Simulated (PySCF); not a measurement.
Geometry relaxation of BSiH₃F₂

System: BSiH₃F₂, SMILES FB(F)[SiH3].
Method: PBE0-D3(BJ)/def2-SVP geometry optimisation, gas phase (PySCF 2.14.0).

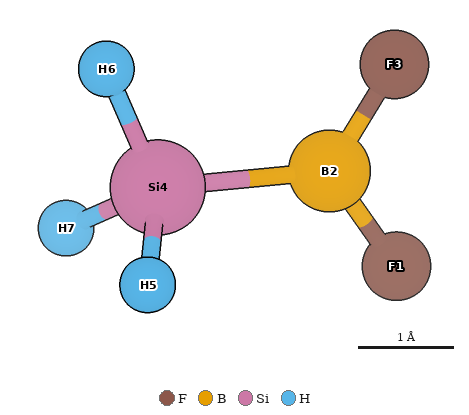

**Figure 1.** The structure as given in the input (ball-and-stick view, seen at a tilt; atoms are numbered from 1 in the order of the input). Bond lengths as drawn: B–F 1.31 to 1.35 Å, B–Si 1.95 Å and H–Si 1.48 Å.

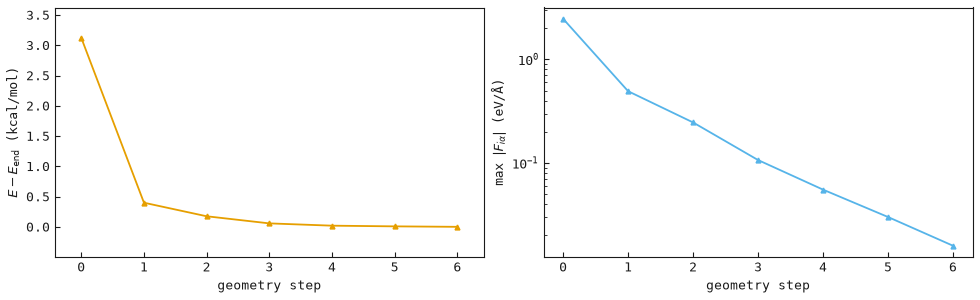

**Figure 2.** Progress of the relaxation, step by step (steps are counted from 0).

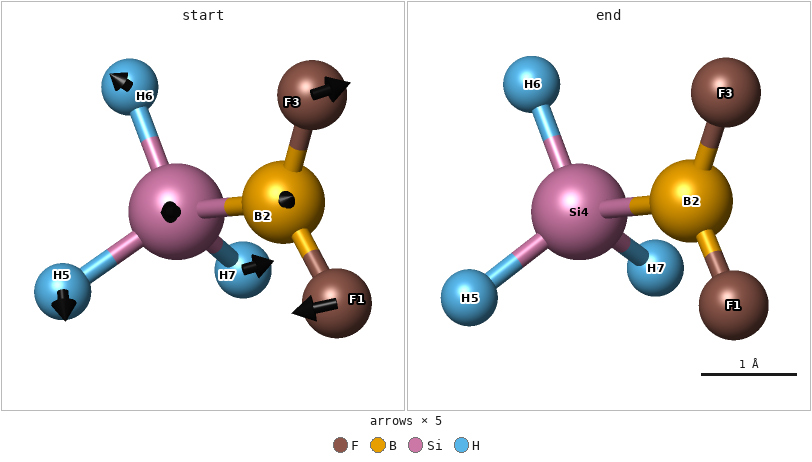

**Figure 3.** Before (left) and after (right) the relaxation, at one scale (ball-and-stick view, seen at a tilt). The black arrows give the displacements, magnified 5 times. After 6 geometry steps the energy has fallen by 3.12 kcal/mol. Largest force component: 2.5 eV/Å at the start, 0.016 eV/Å at the end. F1 moves most after the best rigid fit: 0.099 Å. By element the largest moves are F 0.099 Å, H 0.071 Å, Si 0.053 Å, B 0.039 Å. Among the contacts that change: B2–Si4 1.946 → 2.035 Å, F1–B2 1.353 → 1.320 Å, Si4–H5 1.479 → 1.495 Å, Si4–H6 1.479 → 1.492 Å. Among the angles that change: F1–B2–F3 111.7° → 116.3°, F1–B2–Si4 124.8° → 120.4°, B2–Si4–H7 112.4° → 108.8°. (Atoms are counted from 1 in the order of the input.)

These pictures come from the run below.

The input:
```
{"job": {"xc": "PBE0", "basis": "def2-SVP", "d3": "d3bj", "grid": 1, "shake": 0.01, "kind": "geom"}, "charge": 0, "multiplicity": 1}
F      1.813320    -1.269870     0.131780
B      1.146860    -0.100260    -0.002030
F      1.969520     0.916860    -0.128170
Si    -0.790310     0.079330    -0.011820
H     -1.418690    -0.431180     1.226350
H     -1.264170     1.471450    -0.167700
H     -1.422580    -0.695420    -1.098330
```

The first line tells a small driver script what to run in PySCF; the rest is the geometry in Å.

Run as:
```bash
OMP_NUM_THREADS=1 python <driver script> task.json out
```

The program's output:
```
step   0  E = -515.31596591  max force = 0.047811
step   1  E = -515.32030868  max force = 0.009576
step   2  E = -515.32066569  max force = 0.004784
step   3  E = -515.32085290  max force = 0.002076
step   4  E = -515.32091331  max force = 0.001075
step   5  E = -515.32093140  max force = 0.000585
step   6  E = -515.32094377  max force = 0.000309
optimisation converged
```

Trajectory as extended XYZ (Å, eV, eV/Å), 7 frames, from step=0 to step=6:
```
7
Properties=species:S:1:pos:R:3:forces:R:3 step=0 energy=-14022.46167
F     1.8133   -1.2699    0.1318   -0.9959   0.7332  -0.0745
B     1.1469   -0.1003   -0.0020    2.4585  -1.2248   0.1345
F     1.9695    0.9169   -0.1282   -0.1256   0.4824  -0.0566
Si   -0.7903    0.0793   -0.0118   -1.5495   0.1020   0.0343
H    -1.4187   -0.4312    1.2264    0.0605  -0.1658   0.3662
H    -1.2642    1.4714   -0.1677    0.1249   0.3376  -0.0421
H    -1.4226   -0.6954   -1.0983    0.0270  -0.2646  -0.3619
7
Properties=species:S:1:pos:R:3:forces:R:3 step=1 energy=-14022.57984
F     1.6534   -1.2918    0.4038    0.1876   0.0193  -0.1271
B     1.1882   -0.1138    0.0336   -0.4924   0.0680   0.2763
F     2.0571    0.8630   -0.1298    0.0692  -0.1072  -0.0825
Si   -0.8506    0.1095   -0.0822    0.4351  -0.0358  -0.0325
H    -1.4072   -0.4032    1.2059   -0.0729   0.0180   0.0042
H    -1.2302    1.5352   -0.2828   -0.0738   0.0372  -0.0152
H    -1.3762   -0.7300   -1.1994   -0.0527   0.0005  -0.0232
7
Properties=species:S:1:pos:R:3:forces:R:3 step=2 energy=-14022.58956
F     1.6844   -1.2877    0.3776   -0.1087  -0.1781   0.0377
B     1.1764   -0.1114    0.0616    0.1059  -0.1067   0.0027
F     2.0692    0.8370   -0.1340   -0.0929   0.2460  -0.0657
Si   -0.8474    0.1124   -0.0747    0.1441   0.0189   0.0515
H    -1.4386   -0.3915    1.2030   -0.0455   0.0180  -0.0127
H    -1.2392    1.5364   -0.2877   -0.0131  -0.0032  -0.0062
H    -1.3702   -0.7262   -1.1967    0.0100   0.0052  -0.0072
7
Properties=species:S:1:pos:R:3:forces:R:3 step=3 energy=-14022.59465
F     1.6724   -1.3053    0.3703    0.0501   0.0766   0.0289
B     1.1797   -0.1155    0.0732   -0.0151  -0.0988  -0.1067
F     2.0503    0.8506   -0.1432    0.0088  -0.0224   0.0397
Si   -0.8347    0.1123   -0.0679   -0.0414   0.0478   0.0604
H    -1.4514   -0.3851    1.2010   -0.0275   0.0100  -0.0153
H    -1.2289    1.5355   -0.2891    0.0067  -0.0112  -0.0025
H    -1.3528   -0.7235   -1.1951    0.0183  -0.0019  -0.0045
7
Properties=species:S:1:pos:R:3:forces:R:3 step=4 energy=-14022.59630
F     1.6786   -1.3041    0.3777    0.0188   0.0350  -0.0064
B     1.1801   -0.1210    0.0664   -0.0064  -0.0553   0.0158
F     2.0505    0.8473   -0.1416   -0.0029  -0.0025  -0.0044
Si   -0.8362    0.1129   -0.0665   -0.0119   0.0177   0.0139
H    -1.4614   -0.3815    1.1992   -0.0080   0.0063  -0.0093
H    -1.2250    1.5365   -0.2901    0.0082   0.0017  -0.0030
H    -1.3521   -0.7210   -1.1959    0.0021  -0.0029  -0.0065
7
Properties=species:S:1:pos:R:3:forces:R:3 step=5 energy=-14022.59679
F     1.6835   -1.3061    0.3815    0.0010   0.0053  -0.0016
B     1.1795   -0.1262    0.0692    0.0091  -0.0301   0.0232
F     2.0484    0.8429   -0.1421   -0.0069   0.0120  -0.0102
Si   -0.8364    0.1137   -0.0650   -0.0127   0.0057  -0.0053
H    -1.4740   -0.3756    1.1961   -0.0003   0.0022  -0.0027
H    -1.2170    1.5387   -0.2929    0.0097   0.0044  -0.0022
H    -1.3495   -0.7184   -1.1976    0.0000   0.0005  -0.0013
7
Properties=species:S:1:pos:R:3:forces:R:3 step=6 energy=-14022.59713
F     1.6865   -1.3110    0.3892   -0.0056  -0.0093   0.0042
B     1.1786   -0.1338    0.0748    0.0042  -0.0005   0.0147
F     2.0448    0.8367   -0.1427   -0.0023   0.0069  -0.0070
Si   -0.8366    0.1150   -0.0647   -0.0044  -0.0036  -0.0159
H    -1.4889   -0.3669    1.1913    0.0038  -0.0007   0.0026
H    -1.2026    1.5430   -0.2977    0.0067   0.0040  -0.0010
H    -1.3474   -0.7139   -1.2010   -0.0025   0.0031   0.0024
```

Summary:

- outcome: converged
- total energy: −515.320944 hartree
- dipole moment: 0.71 D
- point group: C1
- hardware: 1 CPU thread, shared host
- wall time: 19 s
- peak memory: 0.32 GiB

Hardware: one thread of Arm Neoverse N1. The machine was shared with other jobs.
